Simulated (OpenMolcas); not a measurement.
**A workflow on GeSiH4F2 (SMILES F[SiH](F)[GeH3])**

Aim: a series of 16 runs (HF/6-31G, CASSCF(6,5)/6-31G, MC-PDFT[tOreLYP](6,5)/6-31G, CASPT2(6,5)/6-31G, MC-PDFT[ftPBE](6,5)/6-31G, CASPT2[IPEA 0](6,5)/6-31G, SC-NEVPT2(6,5)/6-31G, RASPT2(6,7)/6-31G, and more) of F2GeH4Si. 

Program for the calculation: OpenMolcas 26.06.

1 further run of the same task is left out (set aside as unsound or not needed).

## (1) The structure to begin with

GeSiH4F2 has 8 atoms, charge 0, and is taken as a singlet. SMILES: `F[SiH](F)[GeH3]`. The shape is that of a PBE0-D4/def2-TZVP optimisation.

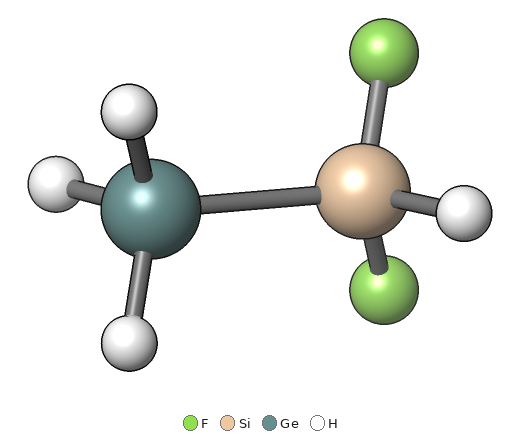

Viewed from a chosen angle; fluorine green, silicon light orange, germanium teal, hydrogen white.

## (2) A single-point energy at HF/6-31G (run 1)

File step1.input:

```
&GATEWAY
 COORD
 8
 angstrom
 F        1.301800      -1.418600       1.197400
 Si       1.139900      -0.126600       0.280900
 F        1.983100      -0.386400      -1.044700
 Ge      -1.151500       0.164400      -0.281300
 H        1.776500       1.004200       0.994900
 H       -1.970000       0.389600       0.998800
 H       -1.682300      -1.076600      -1.011200
 H       -1.305500       1.392900      -1.190400
 BASIS=6-31G
 GROUP=NoSym

&SEWARD

&SCF
 PRORBITALS=1 2
```

Run with:

```sh
export MOLCAS_MEM=1860
pymolcas step1.input > step1.log
```

Log, cut to the lines that bear on the results:

```text
--- Start Module: gateway ---
[...]
--- Stop Module: gateway /rc=_RC_ALL_IS_WELL_ ---
--- Start Module: seward ---
[...]
      Basis functions           68
--- Stop Module: seward /rc=_RC_ALL_IS_WELL_ ---
[...]
--- Start Module: scf ---
[...]
       Convergence after   9 Iterations
[...]
::    Total SCF energy                              -2565.1305868182
[...]
      Total spin, S                                     0.0000000000
[...]
      Total electronic charge=   68.000000
      Total            charge=   -0.000000
[...]
      Dipole Moment (debye):
      Origin of the operator (angstrom)=    0.0415   -0.1665   -0.0712
                   X= -1.9943E+00               Y=  2.2234E+00               Z=  4.1805E-01           Total=  3.0158E+00
      Quadrupole Moment (debye*angstrom):
[...]
--- Stop Module: scf /rc=_RC_ALL_IS_WELL_ ---
[...]
```

Wall time 6.3 s (1 thread of AMD EPYC 7R43 (Zen 3), shared host); peak memory 0.41 GiB.

## (3) The vertical excitations at CASSCF(6,5)/6-31G (6 states averaged) (run 2)

File step2.input:

```
>>> EXPORT MOLCAS_PRINT=2

&GATEWAY
 Coord
 8
 angstrom
 F        1.301800      -1.418600       1.197400
 Si       1.139900      -0.126600       0.280900
 F        1.983100      -0.386400      -1.044700
 Ge      -1.151500       0.164400      -0.281300
 H        1.776500       1.004200       0.994900
 H       -1.970000       0.389600       0.998800
 H       -1.682300      -1.076600      -1.011200
 H       -1.305500       1.392900      -1.190400
 Basis=6-31G
 Group=NoSym

&SEWARD

&RASSCF
 FileOrb=$CurrDir/step1.ScfOrb
 Spin=1
 Nactel=6 0 0
 Inactive=31
 Ras2=5
 CIRoot=6 6 1
 OrbListing=Nothing
 OrbAppear=Compact
```

Run with:

```sh
export MOLCAS_MEM=1860
pymolcas step2.input > step2.log
```

Log, cut to the lines that bear on the results:

```text
--- Start Module: gateway ---
[...]
--- Stop Module: gateway /rc=_RC_ALL_IS_WELL_ ---
--- Start Module: seward ---
[...]
      Basis functions           68
[...]
--- Start Module: rasscf ---
[...]
      Number of active orbitals                  5
[...]
      Spin quantum number                      0.0
[...]
      Active orbitals                            5
[...]
      Number of CSFs                            50
[...]
      Number of root(s) required                 6
[...]
      Convergence after 24 iterations
[...]
      printout of CI-coefficients larger than  0.05 for root  1
      energy=   -2565.130060
      conf/sym  11111     Coeff  Weight
             1  22200  -0.99573 0.99147
             4  22u0d  -0.05784 0.00335
[...]
      Natural orbitals and occupation numbers for root  1
      sym 1:   1.997089   1.998261   1.995853   0.004315   0.004482
      Natural orbitals and occupation numbers for root  2
      sym 1:   1.969160   1.995608   1.030417   0.972188   0.032627
      Natural orbitals and occupation numbers for root  3
      sym 1:   1.993320   1.997738   0.950940   0.005557   1.052445
      Natural orbitals and occupation numbers for root  4
      sym 1:   1.614026   1.385711   1.988122   0.621230   0.390912
      Natural orbitals and occupation numbers for root  5
      sym 1:   1.927430   1.151794   1.994154   0.072031   0.854591
      Natural orbitals and occupation numbers for root  6
      sym 1:   1.185190   1.927005   1.989472   0.825555   0.072778
      ************************************************************************************************************************
      *                                                    Final results                                                     *
[...]
::    RASSCF root number  1 Total energy:  -2565.13006009
::    RASSCF root number  2 Total energy:  -2564.80715826
::    RASSCF root number  3 Total energy:  -2564.77936930
::    RASSCF root number  4 Total energy:  -2564.75072833
::    RASSCF root number  5 Total energy:  -2564.74167578
::    RASSCF root number  6 Total energy:  -2564.72740926
[...]
      Total electronic charge=   68.000000
      Total            charge=   -0.000000
[...]
      Dipole Moment (debye):
      Origin of the operator (angstrom)=    0.0415   -0.1665   -0.0712
                   X= -6.6915E+00               Y=  4.3355E+00               Z= -5.2973E-02           Total=  7.9734E+00
      Quadrupole Moment (debye*angstrom):
[...]
```

It took 15 s on 1 thread of AMD EPYC 7R43 (Zen 3), shared host; peak memory 0.41 GiB.

The roots found:

```csv
excited state,energy (eV)
1,8.787
2,9.543
3,10.322
4,10.568
5,10.957
```

Runs 3 to 9 aren't shown in full; the table further down has their settings and results.

## (4) The vertical excitations at RASPT2(6,7)/6-31G (ipea shift 0.25 Eh, pt2 variant SS, 6 states averaged) (run 10)

File step10.input:

```
&GATEWAY
Coord
8
angstrom
F        1.301800      -1.418600       1.197400
Si       1.139900      -0.126600       0.280900
F        1.983100      -0.386400      -1.044700
Ge      -1.151500       0.164400      -0.281300
H        1.776500       1.004200       0.994900
H       -1.970000       0.389600       0.998800
H       -1.682300      -1.076600      -1.011200
H       -1.305500       1.392900      -1.190400
Basis
6-31G
Group
NoSym
&SEWARD
&RASSCF
FileOrb
$CurrDir/step2.RasOrb
Spin
1
Nactel
6 2 2
Inactive
31
Ras1
2
Ras2
3
Ras3
2
CIRoot
6 6 1
OrbListing
Nothing
OrbAppear
Compact
&CASPT2
Multistate
all
NoMultistate
```

Run with:

```sh
export MOLCAS_MEM=1860
pymolcas step10.input > step10.log
```

Log:

```text
--- Start Module: gateway ---

                                              &GATEWAY

                       available to each process: 1.9 GB of memory, 1 thread

++    Symmetry information:
      ---------------------

                    Character Table for C1

                             E
                    a        1  x, y, xy, Rz, z, xz, Ry, yz, Rx, I
--

++    Basis set information:
      ----------------------

      Basis set label: F.6-31G.........

      Electronic valence basis set:
      ------------------
      Associated Effective Charge   9.000000 au
      Associated Actual Charge      9.000000 au
      Nuclear Model: Point charge

      Shell  nPrim  nBasis  Cartesian Spherical Contaminant
         s      10       3        X
         p       4       2        X

      Basis set label: SI.6-31G.........

      Electronic valence basis set:
      ------------------
      Associated Effective Charge  14.000000 au
      Associated Actual Charge     14.000000 au
      Nuclear Model: Point charge

      Shell  nPrim  nBasis  Cartesian Spherical Contaminant
         s      16       4        X
         p      10       3        X

      Basis set label: F.6-31G.........

      Electronic valence basis set:
      ------------------
      Associated Effective Charge   9.000000 au
      Associated Actual Charge      9.000000 au
      Nuclear Model: Point charge

      Shell  nPrim  nBasis  Cartesian Spherical Contaminant
         s      10       3        X
         p       4       2        X

      Basis set label: GE.6-31G.........

      Electronic valence basis set:
      ------------------
      Associated Effective Charge  32.000000 au
      Associated Actual Charge     32.000000 au
      Nuclear Model: Point charge

      Shell  nPrim  nBasis  Cartesian Spherical Contaminant
         s      22       5        X
         p      16       4        X
         d       4       2        X

      Basis set label: H.6-31G.........

      Electronic valence basis set:
      ------------------
      Associated Effective Charge   1.000000 au
      Associated Actual Charge      1.000000 au
      Nuclear Model: Point charge

      Shell  nPrim  nBasis  Cartesian Spherical Contaminant
         s       4       2        X
--

++    Molecular structure info:
      -------------------------

                    ************************************************
                    **** Cartesian Coordinates / bohr, angstrom ****
                    ************************************************

     Center  Label                x              y              z                     x              y              z
        1      F1               2.460045      -2.680765       2.262758              1.301800      -1.418600       1.197400
        2      SI2              2.154099      -0.239239       0.530824              1.139900      -0.126600       0.280900
        3      F3               3.747516      -0.730190      -1.974197              1.983100      -0.386400      -1.044700
[... 4 lines of this table left out ...]
        8      H8              -2.467037       2.632200      -2.249530             -1.305500       1.392900      -1.190400

                    ***************************************
                    *    InterNuclear Distances / bohr    *
                    ***************************************

               1 F1            2 SI2           3 F3            4 GE4           5 H5            6 H6
    1 F1       0.000000
    2 SI2      3.009028        0.000000
    3 F3       4.838813        3.009176        0.000000
    4 GE4      6.184668        4.492330        6.184885        0.000000
    5 H5       4.681148        2.798942        4.681192        6.241000        0.000000
    6 H6       7.074168        6.109786        8.536265        2.902630        7.174494        0.000000
    7 H7       7.045342        6.134144        7.048617        2.899719        8.517921        4.732854
    8 H8       8.536070        6.109863        7.071220        2.902678        7.177315        4.720825

               7 H7            8 H8
    7 H7       0.000000
    8 H8       4.732819        0.000000

                    *******************************************
                    *    InterNuclear Distances / angstrom    *
                    *******************************************

               1 F1            2 SI2           3 F3            4 GE4           5 H5            6 H6
    1 F1       0.000000
    2 SI2      1.592309        0.000000
    3 F3       2.560590        1.592387        0.000000
    4 GE4      3.272785        2.377239        3.272900        0.000000
    5 H5       2.477157        1.481136        2.477180        3.302595        0.000000
    6 H6       3.743488        3.233160        4.517197        1.536006        3.796579        0.000000
    7 H7       3.728234        3.246049        3.729967        1.534465        4.507490        2.504519
    8 H8       4.517094        3.233200        3.741928        1.536031        3.798072        2.498153

               7 H7            8 H8
    7 H7       0.000000
    8 H8       2.504500        0.000000

                    **************************************
                    *    Valence Bond Angles / degree    *
                    **************************************
                          Atom centers                 Phi
                      6 H6       4 GE4      7 H7       109.31
                      6 H6       4 GE4      8 H8       108.82
                      7 H7       4 GE4      8 H8       109.31
--

            Nuclear Potential Energy            355.50536184 au

--- Stop Module: gateway /rc=_RC_ALL_IS_WELL_ ---

[... 49 lines left out ...]
      Nuclear repulsion energy =  355.50536184
[... 68 lines left out ...]
                                         RASSCF iterations: Energy and convergence statistics
[... 18 lines left out ...]
      Note: transformation to natural orbitals
[... 3 lines left out ...]
      energy=   -2565.151373
[... 7 lines left out ...]
      printout of CI-coefficients larger than  0.05 for root  2
[... 1 line left out ...]
      conf/sym  1111111     Coeff  Weight
[... 7 lines left out ...]
      energy=   -2564.810365
[... 7 lines left out ...]
      printout of CI-coefficients larger than  0.05 for root  4
[... 1 line left out ...]
      conf/sym  1111111     Coeff  Weight
[... 7 lines left out ...]
      energy=   -2564.787636
[... 7 lines left out ...]
      printout of CI-coefficients larger than  0.05 for root  6
[... 1 line left out ...]
      conf/sym  1111111     Coeff  Weight
[... 9 lines left out ...]
      Natural orbitals and occupation numbers for root  2
[... 5 lines left out ...]
      Natural orbitals and occupation numbers for root  4
[... 5 lines left out ...]
      Natural orbitals and occupation numbers for root  6
[... 6 lines left out ...]
++    Final optimization conditions:
[... 13 lines left out ...]
      Final state energy(ies):
[... 3 lines left out ...]
::    RASSCF root number  2 Total energy:  -2564.83129395
[... 1 line left out ...]
::    RASSCF root number  4 Total energy:  -2564.79026533
[... 1 line left out ...]
::    RASSCF root number  6 Total energy:  -2564.76804422
[... 29 lines left out ...]
      Dipole Moment (debye):
[... 40 lines left out ...]
      Dipole Moment (debye):
[... 40 lines left out ...]
      Dipole Moment (debye):
[... 40 lines left out ...]
      Dipole Moment (debye):
[... 40 lines left out ...]
      Dipole Moment (debye):
[... 40 lines left out ...]
      Dipole Moment (debye):
[... 13 lines left out ...]
      Natural orbitals for root   2 are written to the RASORB.2 file
[... 1 line left out ...]
      Natural orbitals for root   4 are written to the RASORB.4 file
[... 1 line left out ...]
      Natural orbitals for root   6 are written to the RASORB.6 file
[... 1 line left out ...]
      Spin density orbitals for root   2 are written to the SPDORB.2 file
[... 1 line left out ...]
      Spin density orbitals for root   4 are written to the SPDORB.4 file
[... 1 line left out ...]
      Spin density orbitals for root   6 are written to the SPDORB.6 file
[... 72 lines left out ...]
 Compute H0 matrices for state    1
[... 28 lines left out ...]
      Reference energy:       -2565.1513725521
[... 4 lines left out ...]
      Reference weight:           0.89521
[... 12 lines left out ...]
   (Skipping property calculation,
    use PROP keyword to activate)
--

++ CASPT2 computation for group   2

********************************************************************************
 Multi-State initialization phase begins for group   2
--------------------------------------------------------------------------------
********************************************************************************
 Compute H0 matrices for state    2
--------------------------------------------------------------------------------
--------------------------------------------------------------------------------
 H0 matrices have been computed.

********************************************************************************
  CASPT2 EQUATION SOLUTION
--------------------------------------------------------------------------------

  Total nr of CASPT2 parameters:
   Before reduction:      246231
   After  reduction:      245547

 Variance of |WF0>:       1.5733246625

 The contributions to the second order correlation energy in atomic units.
-----------------------------------------------------------------------------------------------------------------------------
  IT.      VJTU        VJTI        ATVX        AIVX        VJAI        BVAT        BJAT        BJAI        TOTAL       RNORM
-----------------------------------------------------------------------------------------------------------------------------
   1    -0.005768   -0.004521   -0.040696   -0.015696   -0.035744   -0.010965   -0.022400   -0.273862   -0.409652    0.073915
   2    -0.005485   -0.004400   -0.018040   -0.017051   -0.035267   -0.011567   -0.021998   -0.273319   -0.387128    0.145717
   3    -0.005665   -0.004506   -0.019939   -0.016464   -0.035733   -0.011007   -0.022433   -0.273871   -0.389618    0.032248
[... 15 lines of this table left out ...]
  19    -0.006430   -0.004611   -0.033692   -0.016531   -0.035904   -0.011107   -0.022479   -0.273973   -0.404727    0.000001
-----------------------------------------------------------------------------------------------------------------------------

  FINAL CASPT2 RESULT:

      Reference energy:       -2564.8312939467
      E2 (Non-variational):      -0.4047268611
      E2 (Variational):          -0.4047268623
      Total energy:           -2565.2360208091
      Residual norm:              0.0000007866
      Reference weight:           0.33330

      Contributions to the CASPT2 correlation energy
      Active & Virtual Only:         -0.0447990437
      One Inactive Excited:          -0.0454398089
      Two Inactive Excited:          -0.3144880086

++ Denominators, etc.
--------------------------------------------------------------------------------------------------------------
 Report on small energy denominators, large coefficients, and large energy contributions.
CASE  SYMM ACTIVE-MIX  NON-ACTIVE INDICES          DENOMINATOR     RHS VALUE       COEFFICIENT     CONTRIBUTION
VJTU     1  Mu1.0001  In1.025                       0.22431052     -0.00206952      0.00934502     -0.00001934
VJTU     1  Mu1.0002  In1.025                       0.27634525     -0.00299149      0.01776788     -0.00005315
VJTU     1  Mu1.0001  In1.026                       0.21693408      0.00075663     -0.00421010     -0.00000319
[... 51 lines of this table left out ...]
BJAIP    1  Se1.055 In1.026 Se1.058 In1.029         4.55383851      0.11551696     -0.02540082     -0.00293423
--

   (Skipping property calculation,
    use PROP keyword to activate)
--

++ CASPT2 computation for group   3

********************************************************************************
 Multi-State initialization phase begins for group   3
--------------------------------------------------------------------------------
********************************************************************************
 Compute H0 matrices for state    3
--------------------------------------------------------------------------------
--------------------------------------------------------------------------------
 H0 matrices have been computed.

********************************************************************************
  CASPT2 EQUATION SOLUTION
--------------------------------------------------------------------------------

  Total nr of CASPT2 parameters:
   Before reduction:      246231
   After  reduction:      245577

 Variance of |WF0>:       1.5768137388

 The contributions to the second order correlation energy in atomic units.
-----------------------------------------------------------------------------------------------------------------------------
  IT.      VJTU        VJTI        ATVX        AIVX        VJAI        BVAT        BJAT        BJAI        TOTAL       RNORM
-----------------------------------------------------------------------------------------------------------------------------
   1    -0.003781   -0.004470   -0.031166   -0.013617   -0.037936   -0.010975   -0.019918   -0.273507   -0.395370    0.110487
   2    -0.003977   -0.004337    0.011846   -0.014568   -0.037325   -0.011759   -0.019529   -0.272915   -0.352562    0.354381
   3    -0.003740   -0.004459   -0.000830   -0.013032   -0.037923   -0.011181   -0.020118   -0.273501   -0.364783    0.067722
[... 16 lines of this table left out ...]
  20    -0.004099   -0.004529   -0.010298   -0.011614   -0.038044   -0.012103   -0.019665   -0.273571   -0.373923    0.000200

  NOT CONVERGED AFTER MAX ITERATIONS.
-----------------------------------------------------------------------------------------------------------------------------

  FINAL CASPT2 RESULT:

      Reference energy:       -2564.8103647923
      E2 (Non-variational):      -0.3739234012
      E2 (Variational):          -0.3739189531
      Total energy:           -2565.1842837454
      Residual norm:              0.0002003184
      Reference weight:           0.05015

      Contributions to the CASPT2 correlation energy
      Active & Virtual Only:         -0.0224015170
      One Inactive Excited:          -0.0353780802
      Two Inactive Excited:          -0.3161438040

++ Denominators, etc.
--------------------------------------------------------------------------------------------------------------
 Report on small energy denominators, large coefficients, and large energy contributions.
CASE  SYMM ACTIVE-MIX  NON-ACTIVE INDICES          DENOMINATOR     RHS VALUE       COEFFICIENT     CONTRIBUTION
VJTU     1  Mu1.0001  In1.025                       0.22188906      0.00002240     -0.00135256     -0.00000003
VJTU     1  Mu1.0002  In1.025                       0.28568470      0.00001201     -0.00151564     -0.00000002
VJTU     1  Mu1.0001  In1.026                       0.21883365     -0.00140020      0.01163085     -0.00001629
[... 77 lines of this table left out ...]
BJAIP    1  Se1.055 In1.026 Se1.058 In1.029         4.55984383      0.13150562     -0.02888536     -0.00379859
--
  A NEW JOBIPH FILE NAMED 'JOBMIX' IS PREPARED.
********************************************************************************

Program received signal SIGSEGV: Segmentation fault - invalid memory reference.

Backtrace for this error:
--- Stop Module: caspt2 /rc=-11 ---
--- Module caspt2 spent 7 seconds ---

.########################.
.# Non-zero return code #.
.########################.

    Timing: Wall=338.24 User=207.63 System=129.49
```

It took 5.6 min on 1 thread of AMD EPYC 7R43 (Zen 3), shared host; peak memory 0.41 GiB.

The iterations ended before the threshold was met.

Runs 11 to 15 aren't shown in full; the table further down has their settings and results.

[end of part 1 of 2]
